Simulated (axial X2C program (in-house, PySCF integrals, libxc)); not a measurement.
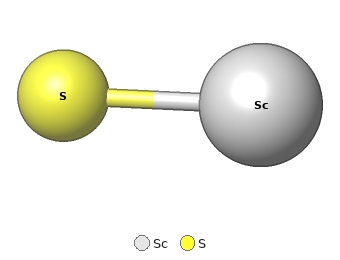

Fig. 1: The molecule at the reference distance of 2.126 Å.

Relativistic diatomic calculation for ScS

System: ScS, single determinant with Ω = 3/2 (not the lowest found).
Method: PBE0, two-component X2C with atomic mean-field Coulomb and Gaunt terms, Sc dyall-cv3z, S dyall-av3z (cores contracted) (axial X2C program (in-house, PySCF integrals, libxc)).

### Input
```
{"zs": [21, 16], "q": 0, "bas": ["dyall-cv3z", "dyall-av3z"], "levels": ["PBE0", "HF", "PW91"], "cc": true, "r0": 2.1, "thr": -1.0, "nmax": 90, "npts": 10, "nst": 2, "ntry": 6}
```

The line is the task of a batch: nuclear charges, charge, bases, the levels to run, a first guess of the distance and further settings. This report covers PBE0 with spin-orbit coupling. The log is that of the reference distance 2.126 Å.

Launched within a batch (the task file carries these settings):
```bash
python <driver script> task.json out
```

### Log
```
two-component X2C + atomic mean field  PBE0
basis functions 193  fitting functions 1003  grid points 5077
iter        total energy     max residual
   1      -1159.077380159     3.77e+00
   2      -1162.950165032     5.33e-02
   3      -1162.695322737     7.80e-02
   4      -1162.989286971     3.67e-02
   5      -1163.013199082     9.79e-03
   6      -1163.014237218     1.70e-03
   7      -1163.014278606     4.25e-04
   8      -1163.014289736     1.54e-04
   9      -1163.014290383     3.15e-05
  10      -1163.014290428     1.42e-05
  11      -1163.014290439     1.10e-05
  12      -1163.014290443     8.57e-06
  13      -1163.014290446     4.97e-06
  14      -1163.014290448     1.87e-06
converged
one-electron -1766.83771448  Coulomb 585.31870842  exact exchange -15.89686381  xc functional -49.00789723  nuclear repulsion 83.63289881  atomic mean-field constant -0.22342216
```

### The points of the curve

| R (Å) | E (hartree) | dipole (D; origin at the first atom, positive when the second is positive) | highest filled (eV) | lowest empty (eV) |
| --- | --- | --- | --- | --- |
| 1.850 | −1162.951510 | −6.96 | −2.60 | −2.30 |
| 1.935 | −1162.983378 | −7.59 | −2.85 | −2.42 |
| 1.998 | −1162.998936 | −8.02 | −3.05 | −2.51 |
| 2.062 | −1163.008883 | −8.41 | −3.26 | −2.60 |
| 2.126 | −1163.014290 | −8.78 | −3.46 | −2.69 |
| 2.200 | −1163.016083 | −9.16 | −3.70 | −2.79 |
| 2.275 | −1163.014146 | −9.49 | −3.93 | −2.90 |
| 2.370 | −1163.007693 | −9.85 | −4.22 | −3.03 |
| 2.487 | −1162.995852 | −10.17 | −4.55 | −3.18 |

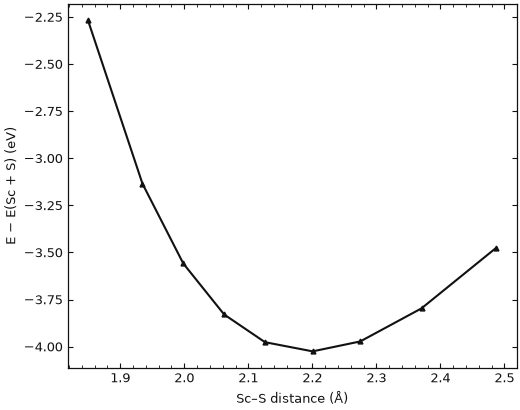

Fig. 2: Energy at 9 bond lengths, for one set of occupations held fixed; the line joins the points. A polynomial of degree 6 through 8 points gives rₑ = 2.195 Å, ωₑ = 520.2 cm⁻¹, ωₑxₑ = 1.5 cm⁻¹ and Bₑ = 0.1872 cm⁻¹. The minimum lies 4.03 eV below Sc + S, each computed as one determinant at the same level.

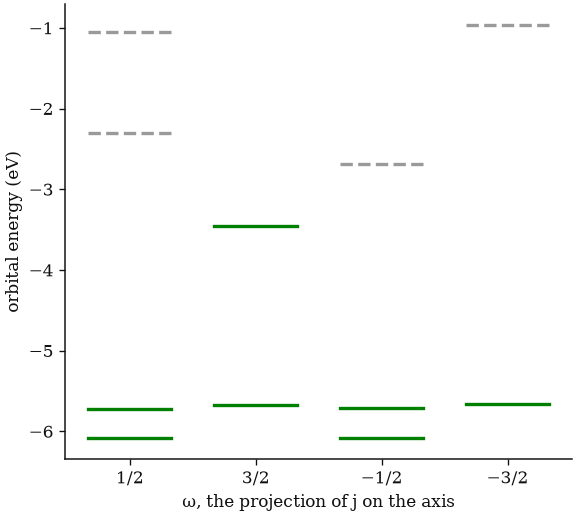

Fig. 3: Orbital energies near the frontier at 2.13 Å, filled (solid) and empty (dashed). The highest filled spinor (3/2; 98 % Sc d) lies at −3.46 eV, the lowest empty one (−1/2; 55 % Sc s, 21 % Sc p) at −2.69 eV.

### Key numbers

```
                 quantity                                                                 value
                  outcome                                                             converged
           bond length rₑ                                                               2.195 Å
                       ωₑ                                                            520.2 cm⁻¹
    energy at the minimum                                                   −1163.01609 hartree
depth below the fragments                                                               4.03 eV
                 hardware  1 thread of Arm Neoverse V2, 24 GiB of memory available, shared host
                wall time                                                                 5.7 s
```

### Remarks

Caveats: 9 of the 10 points asked for were kept.
